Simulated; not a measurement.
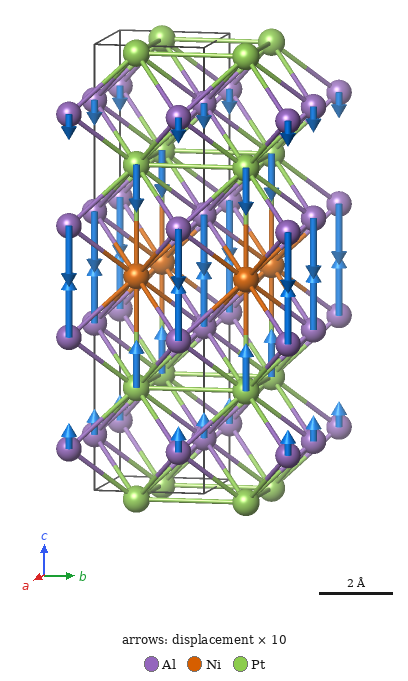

This is a relaxation of a crystal of Al₄NiPt₃ (a generated structure, set up in P4/mmm) (coarse preliminary run). The starting structure is drawn; blue arrows show the displacements (the part carried along by the change of the cell is left out), 10 times their true length.

A ball-and-stick model of the cell of the calculation, repeated 2 × 2 × 1 with one cell outlined, seen slightly off an axis.

All numbers below come from DFT PBE, scalar-relativistic, plane waves, PAW. Set-up: plane-wave cutoff 420 eV; k-point mesh 6 × 6 × 2; occupations gaussian; smearing width 0.1 eV; collinear spin; cell and atoms relaxed; force threshold 0.04 eV/Å; at most 70 steps.

> What happened in the run?

The largest moves relative to the cell, 0.17 Å, are those of Al atoms. By element the largest moves are Al 0.17 Å, Pt 0.13 Å. Ni stays in place. Cell: a = b 3.114 → 3.043 Å (−2.3 %), c 12.458 → 12.208 Å (−2.0 %). Volume −6.4 %. Some distances before and after: Al–Al 3.114 → 2.709 Å, Ni–Pt 3.114 → 2.918 Å, Al–Ni 2.697 → 2.543 Å, Pt–Pt 3.114 → 3.043 Å. The space group stays P4/mmm (No. 123). Over 3 accepted moves (4 points after the start) the energy falls by 53.1 meV per atom. Largest force component: 0.78 eV/Å at the start, 0.035 eV/Å at the end. Pressure: −8.71 GPa at the start and −0.06 GPa at the end. The SCF was repeated once at an unchanged geometry on a basis and grid sized afresh for the cell, which shifted the energy by 0.3 meV per atom at most. The program noted that the starting moments weren't kept.

Cost: the PBE cell relaxation behind this (8 atoms in its input) took 64 s of wall time on one thread of Intel Xeon 6975P-C (Granite Rapids), with a peak memory of 0.59 GiB. Command: `dft run input.yaml --threads 1 --pin off --max-ram 2560MiB --backend cpu --events-out ev --progress --plain --runs-dir out`. The host was shared with other jobs. The program was a development build.
